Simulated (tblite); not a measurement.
**Geometry relaxation, with input and output: CH₄Al₂BrCl₃**

System: CH₄Al₂BrCl₃, SMILES [Cl][Al-]1([CH2]Br)[Cl+][AlH2-][Cl+]1.
Method: GFN2-xTB geometry optimisation, gas phase (tblite 0.8.0).

It belongs to a series of runs on one base structure; here: H on Al replaced by Cl.

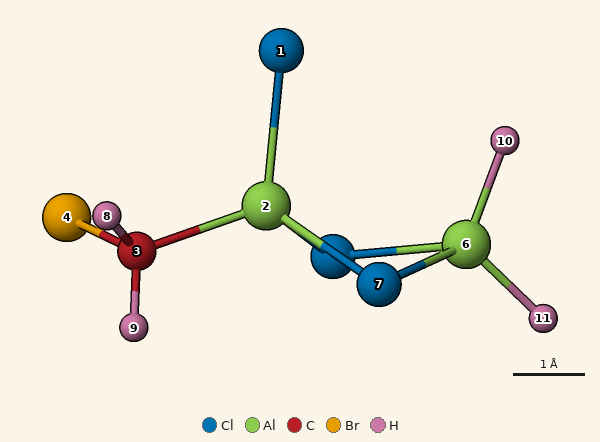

Fig. 1: The structure as given in the input (ball-and-stick view, seen at a tilt; atoms are numbered from 1 in the order of the input). Sticks mark near contacts. Bond lengths as drawn: Al–C 1.98 Å, Al–Cl 2.21 to 2.23 Å, Al–H 1.58 to 1.59 Å, Br–C 1.94 Å and C–H 1.10 to 1.11 Å.

Summary:

- outcome: converged
- total energy: −661.6469 eV
- hardware: 1 CPU thread, shared host
- wall time: 0.94 s
- peak memory: 0.18 GiB

The input:
```
{"job": {"kind": "relax", "xc": "GFN2-xTB", "basis": "xTB"}, "charge": 0, "multiplicity": 1}
Cl     0.126900    -2.025800     1.845700
Al     0.402300    -0.221100     0.571300
C      2.291200     0.207900     0.179400
Br     2.899900    -1.132400    -1.083700
Cl    -0.898500    -0.371100    -1.208500
Al    -2.513000     0.316000     0.154500
Cl    -0.893100     1.486000     1.141900
H      2.882000     0.151000     1.123000
H      2.413700     1.212500    -0.248500
H     -3.077800    -0.798600     1.133000
H     -3.628200     1.178300    -0.554100
```

The first line tells a small driver script what to run in tblite; the rest is the geometry in Å.

Run as:
```bash
OMP_NUM_THREADS=1 python <driver script> task.json out
```

Log:
```
step      E/eV     max force
  0    -660.77670    2.305
  1    -660.94475    1.826
  2    -661.05103    2.778
  3    -661.15613    0.491
  4    -661.18060    0.387
  5    -661.21144    0.642
  6    -661.23851    0.727
  7    -661.28933    0.497
  8    -661.31006    0.506
  9    -661.33881    0.476
 10    -661.36533    0.600
 11    -661.38878    0.537
 12    -661.40609    0.316
 13    -661.41926    0.271
 14    -661.42888    0.334
 15    -661.44385    0.501
 16    -661.45580    0.403
 17    -661.46340    0.212
 18    -661.46964    0.254
 19    -661.47475    0.281
 20    -661.47867    0.213
 21    -661.48185    0.135
 22    -661.48463    0.125
 23    -661.48778    0.182
 24    -661.49163    0.213
 25    -661.49595    0.246
 26    -661.50148    0.276
 27    -661.50974    0.301
 28    -661.52109    0.384
 29    -661.53396    0.443
 30    -661.54617    0.384
 31    -661.55677    0.339
 32    -661.56671    0.385
 33    -661.57732    0.375
 34    -661.58523    0.227
 35    -661.58998    0.249
 36    -661.59401    0.390
 37    -661.59997    0.327
 38    -661.60926    0.158
 39    -661.61270    0.174
 40    -661.61519    0.158
 41    -661.61715    0.139
 42    -661.62029    0.148
 43    -661.62231    0.124
 44    -661.62399    0.099
 45    -661.62558    0.119
 46    -661.62737    0.133
 47    -661.62943    0.144
 48    -661.63171    0.148
 49    -661.63402    0.151
 50    -661.63594    0.136
 51    -661.63726    0.107
 52    -661.63823    0.089
 53    -661.63907    0.089
 54    -661.63976    0.075
 55    -661.64029    0.046
 56    -661.64064    0.046
 57    -661.64104    0.057
 58    -661.64162    0.091
 59    -661.64245    0.113
 60    -661.64333    0.097
 61    -661.64394    0.048
 62    -661.64423    0.044
 63    -661.64443    0.040
 64    -661.64469    0.049
 65    -661.64503    0.049
 66    -661.64534    0.041
 67    -661.64551    0.025
 68    -661.64562    0.037
 69    -661.64576    0.044
 70    -661.64600    0.046
 71    -661.64631    0.052
 72    -661.64652    0.037
 73    -661.64660    0.017
 74    -661.64663    0.015
 75    -661.64666    0.017
 76    -661.64670    0.021
 77    -661.64676    0.022
 78    -661.64681    0.024
 79    -661.64686    0.023
 80    -661.64691    0.015
 81    -661.64694    0.010
```

Trajectory as extended XYZ (Å, eV, eV/Å), 10 of the 82 frames kept, from step=0 to step=81:
```
11
Properties=species:S:1:pos:R:3:forces:R:3 step=0 energy=-660.77670
Cl    0.1269   -2.0258    1.8457    0.2150   1.6470  -1.1210
Al    0.4023   -0.2211    0.5713   -0.3110  -2.0410   1.0250
C     2.2912    0.2079    0.1794   -0.3350   0.8610   0.8370
Br    2.8999   -1.1324   -1.0837   -0.0170  -0.0130   0.0790
Cl   -0.8985   -0.3711   -1.2085   -0.2780  -0.3510  -0.1410
Al   -2.5130    0.3160    0.1545   -0.5810   0.0940  -0.0050
Cl   -0.8931    1.4860    1.1419   -0.1920   0.0000   0.4060
H     2.8820    0.1510    1.1230   -0.0140  -0.0790  -0.7620
H     2.4137    1.2125   -0.2485    0.5000  -0.2480  -0.1400
H    -3.0778   -0.7986    1.1330    0.3950   0.2290  -0.2450
H    -3.6282    1.1783   -0.5541    0.6180  -0.1000   0.0670
11
Properties=species:S:1:pos:R:3:forces:R:3 step=9 energy=-661.33881
Cl    0.1486   -1.9447    1.8014    0.1220   0.1910  -0.2070
Al    0.3666   -0.3742    0.5143    0.2680  -0.2530   0.2420
C     2.2134    0.3405    0.2301    0.0150  -0.0220  -0.0780
Br    2.7554   -1.1158   -0.9848   -0.3430  -0.2870  -0.1620
Cl   -1.0048   -0.5183   -1.1842    0.0850  -0.0500  -0.1210
Al   -2.4962    0.3770    0.1714   -0.1970  -0.0780  -0.0010
Cl   -0.9681    1.3664    1.2798    0.2450   0.0470   0.1330
H     2.9093    0.1762    1.0498   -0.1170   0.2030   0.3270
H     2.5242    1.2396   -0.2904   -0.0660   0.2340  -0.0450
H    -2.9621   -0.7798    1.0817   -0.1120  -0.1030   0.0210
H    -3.4809    1.2357   -0.6153    0.1010   0.1170  -0.1100
11
Properties=species:S:1:pos:R:3:forces:R:3 step=18 energy=-661.46964
Cl    0.2279   -1.9651    1.7889    0.0710   0.0000  -0.0080
Al    0.4184   -0.4208    0.4812   -0.0840  -0.1060   0.2150
C     2.1889    0.4271    0.2355   -0.0170   0.0090  -0.0270
Br    2.4976   -1.1645   -0.9322    0.0680  -0.0420   0.0130
Cl   -1.0026   -0.5603   -1.1586   -0.0180  -0.0450  -0.2100
Al   -2.4695    0.3623    0.1829   -0.1050  -0.0270   0.0560
Cl   -0.9042    1.2605    1.3396   -0.0210   0.0440   0.0840
H     2.8620    0.2831    1.0785    0.1030  -0.0110   0.0240
H     2.5352    1.2784   -0.3375   -0.0120   0.1080  -0.1100
H    -3.0217   -0.8055    1.0494   -0.0860   0.0570  -0.0650
H    -3.3265    1.3074   -0.6739    0.1010   0.0130   0.0290
11
Properties=species:S:1:pos:R:3:forces:R:3 step=27 energy=-661.50974
Cl    0.3241   -2.0240    1.8265   -0.0260   0.1690  -0.1160
Al    0.4145   -0.4369    0.5461   -0.0820  -0.1600   0.1620
C     2.1674    0.4415    0.2134   -0.0110   0.0170   0.0040
Br    2.4920   -1.1968   -0.8798    0.0720   0.0220  -0.0700
Cl   -0.9942   -0.5746   -1.1697    0.1490  -0.0390   0.1520
Al   -2.4556    0.3321    0.1672   -0.2770   0.0680   0.0960
Cl   -0.9434    1.1958    1.4330    0.0730  -0.1740  -0.0440
H     2.9023    0.3678    1.0119    0.0230  -0.0160   0.1200
H     2.4524    1.2867   -0.4049   -0.0700   0.0220  -0.1770
H    -3.1781   -0.7901    0.9876    0.0930   0.1140  -0.1520
H    -3.1760    1.4012   -0.6775    0.0550  -0.0220   0.0260
11
Properties=species:S:1:pos:R:3:forces:R:3 step=36 energy=-661.59401
Cl    0.5248   -2.1432    1.9481    0.0190   0.1280  -0.0590
Al    0.4856   -0.5125    0.7248   -0.1570  -0.3420   0.1010
C     2.1109    0.4741    0.1374   -0.0120   0.0570  -0.0110
Br    2.5793   -1.2221   -0.7968    0.0130  -0.0190  -0.0350
Cl   -0.9393   -0.6820   -0.9733    0.0150   0.0130   0.0450
Al   -2.4905    0.3938    0.1433    0.0090  -0.0910  -0.0690
Cl   -1.0678    0.8267    1.7021    0.1260   0.0670   0.0190
H     2.9445    0.6353    0.8238   -0.0880   0.0720  -0.0580
H     2.1367    1.2328   -0.6462    0.0190   0.0210   0.0770
H    -3.5030   -0.6724    0.6819    0.0980   0.2250  -0.1240
H    -2.7759    1.6721   -0.6913   -0.0420  -0.1310   0.1130
11
Properties=species:S:1:pos:R:3:forces:R:3 step=45 energy=-661.62558
Cl    0.5804   -2.1866    2.0056    0.0260   0.0270  -0.0210
Al    0.4947   -0.6010    0.7428   -0.0010  -0.0560   0.0630
C     2.0543    0.4819    0.1230   -0.0080  -0.0260  -0.0020
Br    2.5973   -1.2162   -0.7873   -0.0010   0.0600   0.0080
Cl   -0.9095   -0.7349   -0.9400   -0.1150   0.0130  -0.0290
Al   -2.4410    0.4144    0.1438   -0.0140  -0.0050  -0.0720
Cl   -1.0345    0.7773    1.7376    0.0260   0.0120  -0.0270
H     2.8910    0.7092    0.7801    0.0160  -0.0010   0.0700
H     2.0411    1.2341   -0.6654   -0.0690  -0.0160  -0.0350
H    -3.5469   -0.5751    0.5742    0.0600  -0.0010   0.0300
H    -2.7215    1.6995   -0.6605    0.0790  -0.0080   0.0170
11
Properties=species:S:1:pos:R:3:forces:R:3 step=54 energy=-661.63976
Cl    0.6740   -2.2291    2.0467   -0.0180   0.0050  -0.0370
Al    0.4919   -0.6657    0.7714   -0.0010  -0.0250   0.0380
C     1.9871    0.4858    0.1244   -0.0010  -0.0500  -0.0470
Br    2.6178   -1.1929   -0.7687   -0.0260   0.0690   0.0140
Cl   -0.9331   -0.8126   -0.9165    0.0210  -0.0150  -0.0070
Al   -2.4006    0.4388    0.1163    0.0070   0.0130   0.0020
Cl   -1.0238    0.7037    1.7559   -0.0220   0.0200   0.0250
H     2.8261    0.7943    0.7443    0.0040  -0.0010   0.0300
H     1.8784    1.2073   -0.6856    0.0030   0.0130  -0.0270
H    -3.5599   -0.5005    0.5093    0.0010   0.0200   0.0170
H    -2.5525    1.7736   -0.6436    0.0330  -0.0470  -0.0070
11
Properties=species:S:1:pos:R:3:forces:R:3 step=63 energy=-661.64443
Cl    0.6970   -2.2654    2.0421   -0.0100   0.0050  -0.0080
Al    0.4865   -0.6855    0.7957    0.0080   0.0030   0.0050
C     1.9434    0.4942    0.1130   -0.0020  -0.0320  -0.0120
Br    2.6206   -1.1620   -0.7751   -0.0020   0.0070   0.0180
Cl   -0.9286   -0.8645   -0.8888   -0.0220  -0.0100  -0.0100
Al   -2.3631    0.4431    0.1116   -0.0140   0.0080   0.0170
Cl   -1.0364    0.6721    1.7958    0.0230  -0.0190  -0.0130
H     2.7715    0.8324    0.7326    0.0310   0.0140  -0.0020
H     1.8100    1.2041   -0.7042   -0.0090   0.0340   0.0200
H    -3.5669   -0.4407    0.4945   -0.0110   0.0130   0.0030
H    -2.4286    1.7750   -0.6632    0.0080  -0.0240  -0.0170
11
Properties=species:S:1:pos:R:3:forces:R:3 step=72 energy=-661.64652
Cl    0.6915   -2.2844    2.0320    0.0070  -0.0030  -0.0070
Al    0.4931   -0.6957    0.7947   -0.0090  -0.0130   0.0110
C     1.9364    0.5024    0.1182    0.0020   0.0100  -0.0020
Br    2.6217   -1.1432   -0.7813   -0.0010   0.0040   0.0020
Cl   -0.9398   -0.8954   -0.8772   -0.0080  -0.0050   0.0150
Al   -2.3561    0.4382    0.1183    0.0120   0.0260  -0.0240
Cl   -1.0273    0.6567    1.8016   -0.0040  -0.0030  -0.0100
H     2.7692    0.8521    0.7261    0.0090  -0.0070   0.0060
H     1.7808    1.2180   -0.6908    0.0000   0.0050  -0.0040
H    -3.5904   -0.3975    0.5050   -0.0030  -0.0060   0.0100
H    -2.3737    1.7514   -0.6926   -0.0060  -0.0090   0.0040
11
Properties=species:S:1:pos:R:3:forces:R:3 step=81 energy=-661.64694
Cl    0.6893   -2.2903    2.0228    0.0060   0.0040  -0.0010
Al    0.4934   -0.6950    0.7938    0.0000  -0.0010   0.0010
C     1.9404    0.5041    0.1229   -0.0040  -0.0030   0.0000
Br    2.6187   -1.1385   -0.7883   -0.0010   0.0060   0.0010
Cl   -0.9455   -0.9042   -0.8731   -0.0030   0.0010  -0.0010
Al   -2.3579    0.4389    0.1130   -0.0020   0.0090  -0.0040
Cl   -1.0239    0.6660    1.7909    0.0040   0.0010   0.0050
H     2.7748    0.8434    0.7351    0.0000  -0.0050   0.0010
H     1.7899    1.2277   -0.6803    0.0010  -0.0040   0.0010
H    -3.5871   -0.3945    0.5240   -0.0010  -0.0020  -0.0020
H    -2.3868    1.7452   -0.7069    0.0000  -0.0060  -0.0010
```

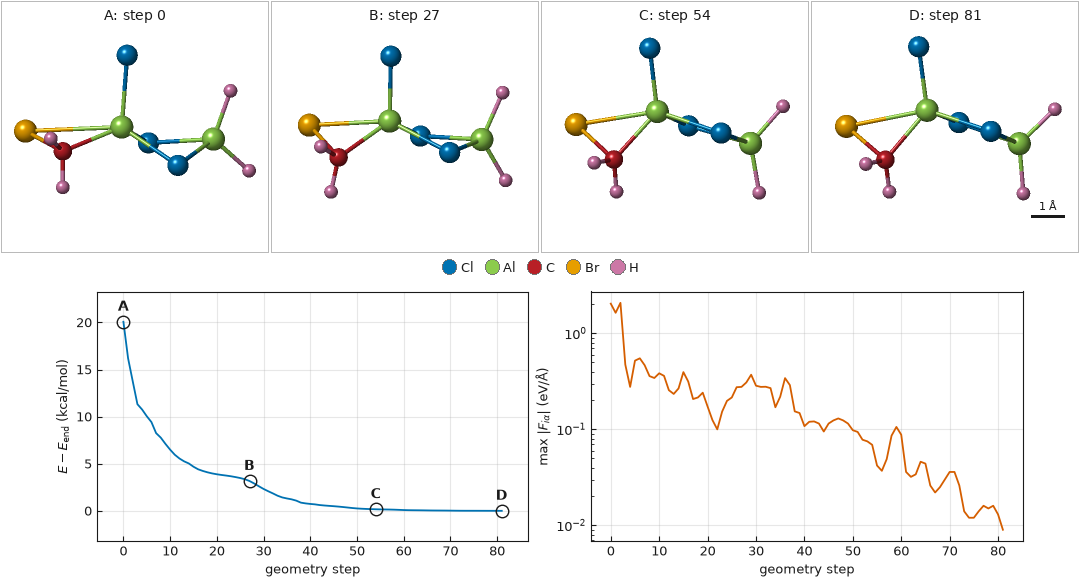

Fig. 2: Frames of the relaxation (ball-and-stick view, seen at a tilt) above the curves, on which the letters mark them (steps are counted from 0).

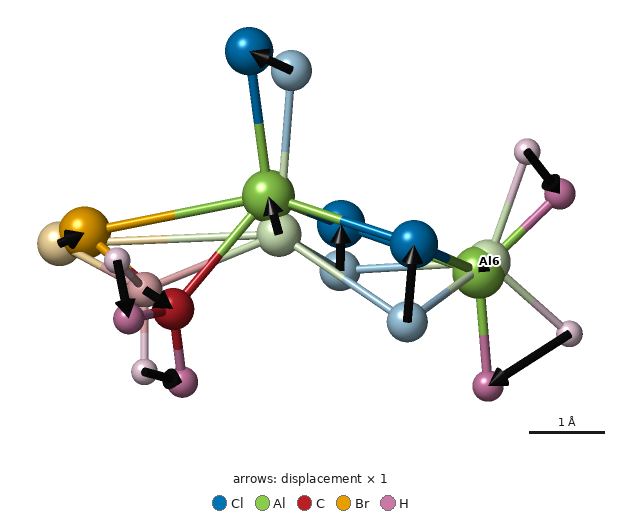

Fig. 3: Start (faint) and end (solid) with the displacements as black arrows, at true length (ball-and-stick view, seen at a tilt). The two geometries are laid on each other by the best rigid fit. Over 81 geometry steps the energy falls by 20.1 kcal/mol. The largest force component goes from 2 to 0.009 eV/Å. The atom that moves furthest after the best rigid fit is H11 (1.37 Å). By element the largest moves are H 1.37 Å, Cl 1.07 Å, Al 0.53 Å, C 0.46 Å, Br 0.40 Å. Distances before and after: Al2–Br4 3.132 → 2.686 Å, Cl1–Al2 2.226 → 2.023 Å, Al6–Cl7 2.229 → 2.156 Å, C3–Br4 1.940 → 1.997 Å. Among the angles that change: Al2–C3–Br4 106.2° → 84.6°, Al2–C3–H8 109.1° → 123.6°, Cl1–Al2–C3 114.1° → 127.4°. (Atoms are counted from 1 in the order of the input.)

Hardware: one thread of Arm Neoverse V1. The machine was shared with other jobs.
